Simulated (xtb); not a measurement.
# SiICl2 (SMILES Cl[Si](Cl)I): GFN1-xTB

Aim: the vertical electron affinity of SiICl2 at GFN1-xTB, from 2 runs. 

Program for the calculation: xtb 6.7.1.

7 further runs of the same task are left out: 7 set aside as unsound or not needed.

### Step 1. The structure to begin with

The species is SiICl2 (4 atoms), meant as a doublet with charge 0. SMILES: `Cl[Si](Cl)I`. The shape is that of a PBE0-D4/def2-TZVP optimisation.

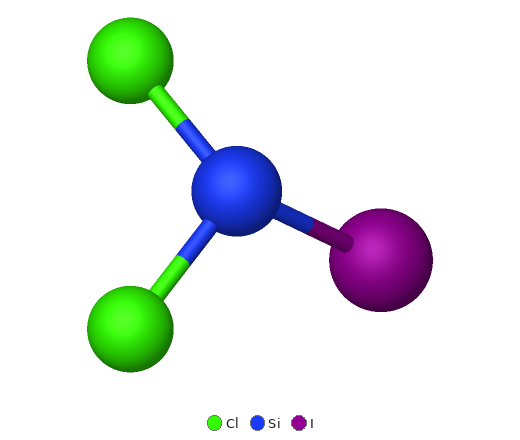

The structure, seen from a chosen angle (chlorine green, silicon blue, iodine purple).

### Step 2. Energy and forces at GFN1-xTB

The input, detailed.inp:

```
$chrg 0
$spin 1
$end
```

The input, input.xyz:

```xyz
4

Cl    -0.60030    -0.33410     1.85140
Si    -0.14650    -0.51460    -0.13690
Cl     1.89080    -0.55690    -0.33520
I     -1.08850     1.34530    -1.39960
```

Command:

```bash
$ xtb input.xyz --grad --input detailed.inp --json --gfn 1 > xtb.out
```

Output:

```text
* xtb version 6.7.1
[...]
          :  # basis functions                  40          :
[...]
          :  # electrons                        25          :
[...]
          :  Hamiltonian                  GFN1-xTB          :
[...]
          :  net charge                          0          :
          :  unpaired electrons                  1          :
[...]
   *** convergence criteria satisfied after 10 iterations ***
[...]
         ::                     SUMMARY                     ::
         :::::::::::::::::::::::::::::::::::::::::::::::::::::
         :: total energy             -14.429343389559 Eh    ::
         :: gradient norm              0.015214111895 Eh/a0 ::
         :: HOMO-LUMO gap              4.100828971252 eV    ::
         ::.................................................::
         :: SCC energy               -14.466115856040 Eh    ::
         :: -> electrostatic           0.002901856021 Eh    ::
         :: repulsion energy           0.039255286345 Eh    ::
         :: dispersion energy         -0.002482819864 Eh    ::
         :: halogen bond corr.         0.000000000000 Eh    ::
         :: add. restraining           0.000000000000 Eh    ::
         :: total charge              -0.000000000000 e     ::
         :::::::::::::::::::::::::::::::::::::::::::::::::::::
[...]
        13        1.0000           -0.3214205              -8.7463 (HOMO)
        14                         -0.1707178              -4.6455 (LUMO)
[...]
     #   Z sym  total        # sym  WBO       # sym  WBO       # sym  WBO
 ---------------------------------------------------------------------------
     1  17 Cl   1.437 --     2 Si   1.353
     2  14 Si   4.143 --     4 I    1.437     3 Cl   1.353     1 Cl   1.353
     3  17 Cl   1.437 --     2 Si   1.353
     4  53 I    1.538 --     2 Si   1.437
 ---------------------------------------------------------------------------
[...]
          | TOTAL ENERGY              -14.429343389559 Eh   |
          | GRADIENT NORM               0.015214111895 Eh/α |
          | HOMO-LUMO GAP               4.100828971252 eV   |
           -------------------------------------------------
[...]
```

Standard error:

```text
normal termination of xtb
```

It took 0.052 s on 1 thread of Intel Xeon Platinum 8259CL at 2.50GHz (Skylake/Cascade Lake), shared host.

### Step 3. The singlet anion, same level

The input, coord:

```
$coord
     -1.134402592613     -0.631357498237      3.498638947132  cl
     -0.276844877258     -0.972453063732     -0.258703506461  si
      3.573094156442     -1.052388478804     -0.633436196975  cl
     -2.056966886655      2.542248555459     -2.644860684026  i
$end
```

Command:

```bash
$ xtb coord --json -c -1 --grad --gfn 1 | tee out.txt
```

Output:

```text
* xtb version 6.7.1
[...]
          :  # basis functions                  40          :
[...]
          :  # electrons                        26          :
[...]
          :  Hamiltonian                  GFN1-xTB          :
[...]
          :  net charge                         -1          :
          :  unpaired electrons                  0          :
[...]
   *** convergence criteria satisfied after 13 iterations ***
[...]
         ::                     SUMMARY                     ::
         :::::::::::::::::::::::::::::::::::::::::::::::::::::
         :: total energy             -14.649659096183 Eh    ::
         :: gradient norm              0.082709403433 Eh/a0 ::
         :: HOMO-LUMO gap              4.008736557663 eV    ::
         ::.................................................::
         :: SCC energy               -14.686431562662 Eh    ::
         :: -> electrostatic           0.097560136616 Eh    ::
         :: repulsion energy           0.039255286343 Eh    ::
         :: dispersion energy         -0.002482819864 Eh    ::
         :: halogen bond corr.         0.000000000000 Eh    ::
         :: add. restraining           0.000000000000 Eh    ::
         :: total charge              -1.000000000000 e     ::
         :::::::::::::::::::::::::::::::::::::::::::::::::::::
[...]
        13        2.0000           -0.1260078              -3.4288 (HOMO)
        14                          0.0213106               0.5799 (LUMO)
[...]
     #   Z sym  total        # sym  WBO       # sym  WBO       # sym  WBO
 ---------------------------------------------------------------------------
     1  17 cl   1.221 --     2 si   1.180
     2  14 si   3.812 --     4 i    1.452     3 cl   1.180     1 cl   1.180
     3  17 cl   1.221 --     2 si   1.180
     4  53 i    1.501 --     2 si   1.452
 ---------------------------------------------------------------------------
[...]
          | TOTAL ENERGY              -14.649659096183 Eh   |
          | GRADIENT NORM               0.082709403433 Eh/α |
          | HOMO-LUMO GAP               4.008736557663 eV   |
           -------------------------------------------------
[...]
```

Standard error:

```text
normal termination of xtb
```

Wall time 0.048 s (1 thread of Intel Xeon Platinum 8259CL at 2.50GHz (Skylake/Cascade Lake), shared host).

### Step 4. Outcome

At GFN1-xTB:

| quantity | value |
| --- | --- |
| doublet SiICl2: total energy | -14.42934 Eh |
| doublet SiICl2: dipole moment | 1.44 D |
| doublet SiICl2: HOMO energy (partly filled) | -8.75 eV |
| doublet SiICl2: LUMO energy | -4.65 eV |
| doublet SiICl2: dispersion energy | -6.52 kJ/mol |
| doublet SiICl2: largest force on an atom | 0.613 eV/Å |
| singlet anion: total energy | -14.64966 Eh |
| singlet anion: HOMO energy | -3.43 eV |
| singlet anion: LUMO energy | 0.58 eV |
| singlet anion: HOMO–LUMO gap | 4.01 eV |
| singlet anion: dispersion energy | -6.52 kJ/mol |
| singlet anion: largest force on an atom | 3.211 eV/Å |
| vertical electron affinity (to the singlet anion) | 5.995 eV |

What this shows: At fixed nuclei the extra electron is bound by 6.00 eV (578 kJ/mol). The largest force (doublet SiICl2) is 0.61 eV/Å: the shape isn't a stationary point for this species at this level. A minimal valence basis can't be trusted even for the sign of an electron affinity. No empirical shift is applied, and without it xTB methods put this difference several eV too high. Mulliken charges (doublet SiICl2) run from -0.13 on Cl1 to +0.30 on Si2.
